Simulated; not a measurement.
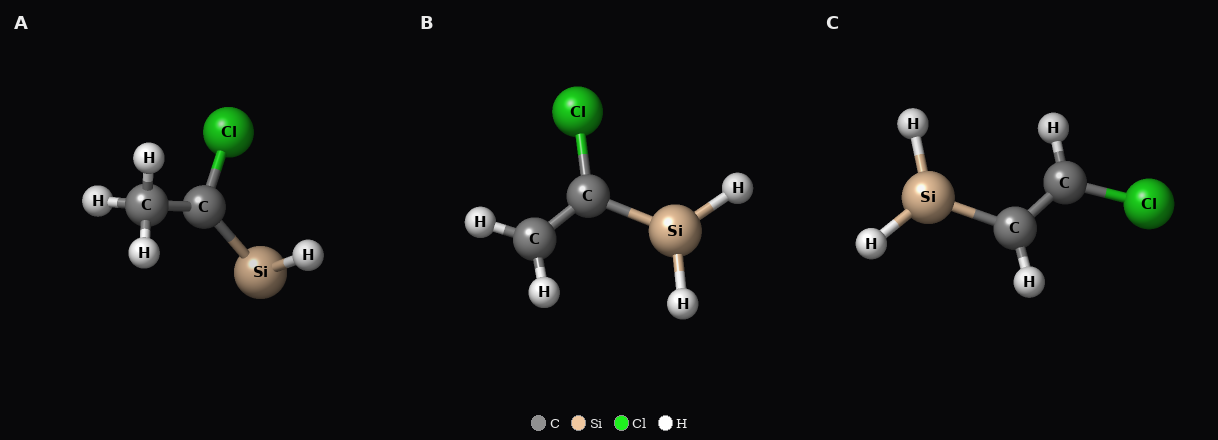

3 stationary structures of one formula. Charge +1, singlet. Geometries: PBE0-D4/def2-TZVP. Electronic energies: RHF-CCSD(T) (frozen core)/def2-TZVPP, without zero-point energy. No frequency run is at hand to confirm each as a minimum. Each is one conformer, not always the lowest.

Which is lowest in energy, and by how much?

Answer. C is lowest (Cs); B lies 0.376 eV above it (Cs), A lies 1.266 eV above it (C1).

Run times: 3 timed runs behind this (CCSD(T)/def2-TZVPP; inputs of 8 atoms) took 67 to 70 s of wall time each, on 2 threads of Intel Xeon Platinum 8259CL. The hosts were shared, and the program was a development build.
